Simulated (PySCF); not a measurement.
# MgO (magnesium oxide): BCCD(T)/STO-3G

What is the energy change on altering one bond length of MgO (magnesium oxide) at BCCD(T)/STO-3G? The job is set up through a Python script.

Program for the calculation: PySCF 2.14.0.

**1. The system as given**

The species is MgO (2 atoms), typed as a singlet with charge 0. As SMILES, `[O]=[Mg]`. Geometry: a GFN2-xTB relaxation, a rough one for these elements and not checked as a minimum.

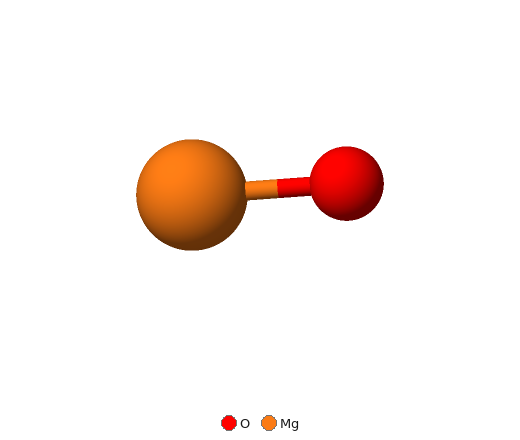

Viewed from a chosen angle; oxygen red, magnesium orange.

**2. A single-point energy at BCCD(T)/STO-3G**

run.py

```python
from pyscf import gto, cc
from pyscf.cc.bccd import bccd_kernel_

mol = gto.M(
    atom=[
    ('O', (0.000000, 0.000000, 0.000000)),
    ('Mg', (0.000000, 0.000000, 1.641970)),
],
    verbose=3,
    basis='sto-3g',
    spin=0,
    charge=0,
    max_memory=1860,
)

hf = mol.RHF()
hf.conv_tol = 1e-10
hf.kernel()
if not hf.converged:
    hf = hf.newton().run(hf.mo_coeff, hf.mo_occ)

mycc = cc.CCSD(hf, frozen=2).run()
mycc = bccd_kernel_(mycc, diis=True)
e_t = mycc.ccsd_t()
e_tot = mycc.e_tot + e_t
print(f'total energy: {e_tot:.8f} hartree')
```

Launch:

```sh
$ OMP_NUM_THREADS=1 python run.py
```

The program printed:

```text
converged SCF energy = -270.769324227381
E(CCSD) = -270.897272740662  E_corr = -0.1279485132814582
BCCD loop starts.

******** <class 'pyscf.cc.ccsd.CCSD'> ********
CC2 = 0
CCSD nocc = 8, nmo = 12
frozen orbitals 2
max_cycle = 50
direct = 0
conv_tol = 1e-07
conv_tol_normt = 1e-05
diis_space = 6
diis_start_cycle = 0
diis_start_energy_diff = 1e+09
Init E_corr(CCSD) = -0.122901312413454
cycle = 1  E_corr(CCSD) = -0.161873298485431  dE = -0.0389719861  norm(t1,t2) = 0.138324
cycle = 2  E_corr(CCSD) = -0.134931879007918  dE = 0.0269414195  norm(t1,t2) = 0.0666958
cycle = 3  E_corr(CCSD) = -0.145135336071873  dE = -0.0102034571  norm(t1,t2) = 0.0526963
cycle = 4  E_corr(CCSD) = -0.145519737676812  dE = -0.000384401605  norm(t1,t2) = 0.00990347
cycle = 5  E_corr(CCSD) = -0.145404798979031  dE = 0.000114938698  norm(t1,t2) = 0.0024872
cycle = 6  E_corr(CCSD) = -0.145313604201675  dE = 9.11947774e-05  norm(t1,t2) = 0.00133606
cycle = 7  E_corr(CCSD) = -0.145327791689147  dE = -1.41874875e-05  norm(t1,t2) = 0.000405756
cycle = 8  E_corr(CCSD) = -0.14538362650989  dE = -5.58348207e-05  norm(t1,t2) = 0.000281267
cycle = 9  E_corr(CCSD) = -0.145390148527833  dE = -6.52201794e-06  norm(t1,t2) = 5.38e-05
cycle = 10  E_corr(CCSD) = -0.1453952881135  dE = -5.13958567e-06  norm(t1,t2) = 2.53519e-05
cycle = 11  E_corr(CCSD) = -0.145395194278011  dE = 9.38354887e-08  norm(t1,t2) = 5.29365e-06
CCSD converged
E(CCSD) = -270.8910809690179  E_corr = -0.1453951942780113
BCC iter:    0  E:    -270.891080969018  dE:    6.192e-03  |t1|:    2.912e-02

******** <class 'pyscf.cc.ccsd.CCSD'> ********
CC2 = 0
CCSD nocc = 8, nmo = 12
frozen orbitals 2
max_cycle = 50
direct = 0
conv_tol = 1e-07
conv_tol_normt = 1e-05
diis_space = 6
diis_start_cycle = 0
diis_start_energy_diff = 1e+09
Init E_corr(CCSD) = -0.141784798710744
cycle = 1  E_corr(CCSD) = -0.135812169685907  dE = 0.00597262902  norm(t1,t2) = 0.0432446
cycle = 2  E_corr(CCSD) = -0.141159410374484  dE = -0.00534724069  norm(t1,t2) = 0.0160132
cycle = 3  E_corr(CCSD) = -0.139109126167656  dE = 0.00205028421  norm(t1,t2) = 0.0115433
cycle = 4  E_corr(CCSD) = -0.139183102946815  dE = -7.39767792e-05  norm(t1,t2) = 0.00110006
cycle = 5  E_corr(CCSD) = -0.139159618350434  dE = 2.34845964e-05  norm(t1,t2) = 0.000257531
cycle = 6  E_corr(CCSD) = -0.139177224058778  dE = -1.76057083e-05  norm(t1,t2) = 0.000132593
cycle = 7  E_corr(CCSD) = -0.139183417359793  dE = -6.19330101e-06  norm(t1,t2) = 4.84934e-05
cycle = 8  E_corr(CCSD) = -0.139182107244116  dE = 1.31011568e-06  norm(t1,t2) = 1.52892e-05
cycle = 9  E_corr(CCSD) = -0.139182315450688  dE = -2.08206572e-07  norm(t1,t2) = 5.05145e-06
cycle = 10  E_corr(CCSD) = -0.139182021538107  dE = 2.93912581e-07  norm(t1,t2) = 1.96854e-06
cycle = 11  E_corr(CCSD) = -0.139182033749045  dE = -1.22109383e-08  norm(t1,t2) = 7.74477e-07
CCSD converged
E(CCSD) = -270.8917044931601  E_corr = -0.1391820337490451
BCC iter:    1  E:    -270.891704493160  dE:   -6.235e-04  |t1|:    8.787e-03

******** <class 'pyscf.cc.ccsd.CCSD'> ********
CC2 = 0
CCSD nocc = 8, nmo = 12
frozen orbitals 2
max_cycle = 50
direct = 0
conv_tol = 1e-07
conv_tol_normt = 1e-05
diis_space = 6
diis_start_cycle = 0
diis_start_energy_diff = 1e+09
Init E_corr(CCSD) = -0.139539972775797
cycle = 1  E_corr(CCSD) = -0.141142291772546  dE = -0.001602319  norm(t1,t2) = 0.0102591
cycle = 2  E_corr(CCSD) = -0.139862017746959  dE = 0.00128027403  norm(t1,t2) = 0.0038293
cycle = 3  E_corr(CCSD) = -0.140363918362441  dE = -0.000501900615  norm(t1,t2) = 0.00272914
cycle = 4  E_corr(CCSD) = -0.140345753576852  dE = 1.81647856e-05  norm(t1,t2) = 0.000228591
cycle = 5  E_corr(CCSD) = -0.140352680137427  dE = -6.92656057e-06  norm(t1,t2) = 5.54231e-05
cycle = 6  E_corr(CCSD) = -0.140349649489751  dE = 3.03064768e-06  norm(t1,t2) = 2.10297e-05
cycle = 7  E_corr(CCSD) = -0.140348122973614  dE = 1.52651614e-06  norm(t1,t2) = 8.91618e-06
cycle = 8  E_corr(CCSD) = -0.140348042925533  dE = 8.00480809e-08  norm(t1,t2) = 3.42948e-06
CCSD converged
E(CCSD) = -270.8915512111558  E_corr = -0.140348042925533
BCC iter:    2  E:    -270.891551211156  dE:    1.533e-04  |t1|:    1.060e-04

******** <class 'pyscf.cc.ccsd.CCSD'> ********
CC2 = 0
CCSD nocc = 8, nmo = 12
frozen orbitals 2
max_cycle = 50
direct = 0
conv_tol = 1e-07
conv_tol_normt = 1e-05
diis_space = 6
diis_start_cycle = 0
diis_start_energy_diff = 1e+09
Init E_corr(CCSD) = -0.140343187103243
cycle = 1  E_corr(CCSD) = -0.140329279092827  dE = 1.39080104e-05  norm(t1,t2) = 0.000102407
cycle = 2  E_corr(CCSD) = -0.140340924425884  dE = -1.16453331e-05  norm(t1,t2) = 3.74494e-05
cycle = 3  E_corr(CCSD) = -0.140336152884326  dE = 4.77154156e-06  norm(t1,t2) = 2.73477e-05
cycle = 4  E_corr(CCSD) = -0.140336373550766  dE = -2.2066644e-07  norm(t1,t2) = 6.53974e-06
cycle = 5  E_corr(CCSD) = -0.140336209478574  dE = 1.64072191e-07  norm(t1,t2) = 1.97925e-06
cycle = 6  E_corr(CCSD) = -0.140336268341202  dE = -5.88626274e-08  norm(t1,t2) = 9.94937e-07
CCSD converged
E(CCSD) = -270.8915529208734  E_corr = -0.1403362683412017
BCC iter:    3  E:    -270.891552920873  dE:   -1.710e-06  |t1|:    1.506e-06
CCSD(T) correction = -0.0144483280421198
total energy: -270.90600125 hartree
```

Run time: 0.99 s. Hardware: 1 thread of Arm Neoverse V2, shared host; peak memory 0.12 GiB.

**3. The distorted shape, same level**

calc.py

```python
from pyscf import gto, scf, cc
from pyscf.cc.bccd import bccd_kernel_

mol = gto.M(
    atom='''
O      0.000000     0.000000    -1.551522
Mg     0.000000     0.000000     3.102874
''',
    max_memory=1860,
    spin=0,
    basis='sto-3g',
    unit='bohr',
    verbose=3,
)

mf = scf.RHF(mol)
mf.conv_tol = 1e-10
mf.kernel()
if not mf.converged:
    mf = mf.newton().run(mf.mo_coeff, mf.mo_occ)

mycc = cc.CCSD(mf, frozen=2).run()
mycc = bccd_kernel_(mycc, diis=True)
e_t = mycc.ccsd_t()
etot = mycc.e_tot + e_t
print(f'total energy: {etot:.8f} hartree')
```

Launch:

```sh
$ OMP_NUM_THREADS=1 python calc.py
```

The program printed:

```text
converged SCF energy = -270.706706881514
E(CCSD) = -270.7924700930518  E_corr = -0.08576321153733266
BCCD loop starts.

[... 29 lines left out ...]
CCSD converged
[... 30 lines left out ...]
CCSD converged
[... 30 lines left out ...]
CCSD converged
[... 28 lines left out ...]
CCSD converged
[... 23 lines left out ...]
CCSD converged
[... 3 lines left out ...]
******** <class 'pyscf.cc.ccsd.CCSD'> ********
CC2 = 0
CCSD nocc = 8, nmo = 12
frozen orbitals 2
max_cycle = 50
direct = 0
conv_tol = 1e-07
conv_tol_normt = 1e-05
diis_space = 6
diis_start_cycle = 0
diis_start_energy_diff = 1e+09
Init E_corr(CCSD) = -0.0893716763632658
cycle = 1  E_corr(CCSD) = -0.0893701816074779  dE = 1.49475579e-06  norm(t1,t2) = 2.55668e-05
cycle = 2  E_corr(CCSD) = -0.0893702916307298  dE = -1.10023252e-07  norm(t1,t2) = 3.4295e-06
cycle = 3  E_corr(CCSD) = -0.0893703748599648  dE = -8.3229235e-08  norm(t1,t2) = 1.98587e-06
CCSD converged
E(CCSD) = -270.791906201076  E_corr = -0.08937037485996477
BCC iter:    5  E:    -270.791906201076  dE:   -6.897e-08  |t1|:    4.893e-06
CCSD(T) correction = -0.00212138534994803
total energy: -270.79402759 hartree
```

Wall time 1.2 s (1 thread of Arm Neoverse V2, shared host); peak memory 0.1 GiB.

**4. Outcome**

At BCCD(T)/STO-3G, 2 core orbitals frozen:

| quantity | value |
| --- | --- |
| first shape: total energy | -270.90600 Eh |
| first shape: correlation energy (2 core orbitals frozen) | -136.7 mEh |
| first shape: (T) correction | -14.45 mEh |
| distorted shape: total energy | -270.79403 Eh |
| distorted shape: correlation energy (2 core orbitals frozen) | -87.3 mEh |
| distorted shape: (T) correction | -2.12 mEh |
| energy change with the O1–Mg2 bond stretched from 1.642 to 2.463 Å | 3.047 eV |

In words: With the O1–Mg2 bond stretched from 1.642 to 2.463 Å the energy rises by 3.05 eV (70 kcal/mol). The first shape isn't relaxed at this level, so the change isn't measured from a minimum. A restricted reference can't describe the breaking bond well at this length. The triples (first shape) make up 10.6 % of the correlation energy. The triples (distorted shape) make up 2.4 % of the correlation energy.
